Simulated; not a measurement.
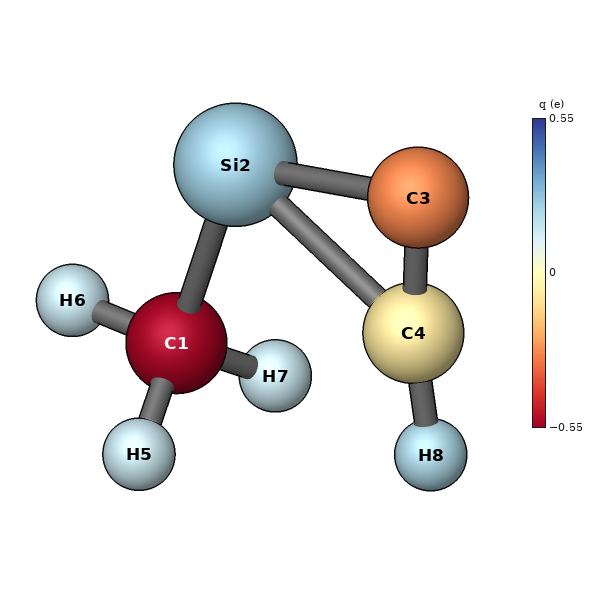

Atoms are coloured by their Mulliken charges. The computed structure is the end point of a PBE0-D4/def2-TZVP optimisation. No frequency run is at hand to confirm it as a minimum. Properties computed with RKS PBE0-D4/def2-TZVP.

Which atom carries the highest charge (most positive or least negative)?

Si2 (0.23 e).

And the lowest?

C1 (−0.53 e).

Give the Mulliken charges atom by atom.

| atom | value (e) |
| --- | --- |
| C1 | −0.53 |
| Si2 | 0.23 |
| C3 | −0.28 |
| C4 | −0.07 |
| H5 | 0.15 |
| H6 | 0.15 |
| H7 | 0.15 |
| H8 | 0.20 |

Mulliken values depend strongly on the basis set and can even reverse the polarity of a bond.

The PBE0-D4/def2-TZVP run behind this (8 atoms in its input) took 20 s of wall time on 2 threads of Arm Neoverse V2. The host was shared with other jobs. The program was a development build.
